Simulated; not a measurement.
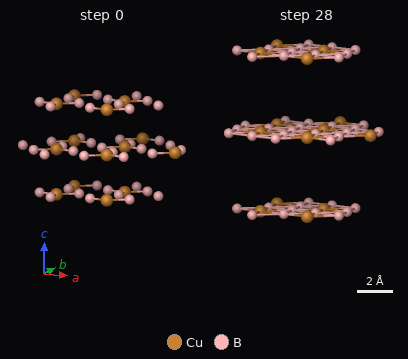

The structure of solid CuB₃ (built on the random type) (coarse preliminary run) before (left) and after (right) a relaxation, at one scale.

The picture is a ball-and-stick view of the atoms within 5.0 Å of the atom that moves most (axes of the cell of the calculation), seen slightly off an axis.

Case: random cell with space group P6_3/mcm (No. 193).

These are results of DFT PBE, scalar-relativistic, plane waves, PAW, not measurements. (plane-wave cutoff 420 eV; k-point mesh 6 × 6 × 4; occupations gaussian; smearing width 0.1 eV; no spin polarisation; cell and atoms relaxed; force threshold 0.04 eV/Å; at most 70 steps)

> Describe what moved and what it gained.

The largest moves relative to the cell, 0.64 Å, are those of B atoms. Cu stays in place. Cell: a = b 4.129 → 3.826 Å (−7.3 %), c 5.319 → 9.286 Å (+74.6 %). Volume +49.9 %. Among the contacts that change: B–Cu 2.753 → 1.913 Å, B–Cu 1.376 → 1.913 Å, B–B 2.384 → 1.913 Å. New near contacts form: B–Cu (2.75 → 1.91 Å). The space group (tolerance 0.01 Å) goes from P6_3/mcm (No. 193) to P6/mmm (No. 191). The energy falls by 5025 meV per atom in 22 accepted moves (28 points after the start). Largest force component: 26 eV/Å at the start, under 0.0001 eV/Å at the end. Pressure: 131.01 GPa at the start and 0.08 GPa at the end. The line search rejected the trial step at point 18 of the run, counted from 0. At 5 points the geometry stayed and the basis and grid were re-selected for the new cell (energy shift of 13.5 meV per atom at most each time). The run took 63 s on 1 thread of Intel(R) Xeon(R) 6975P-C (Granite Rapids), on a shared host, peak memory 0.44 GiB.
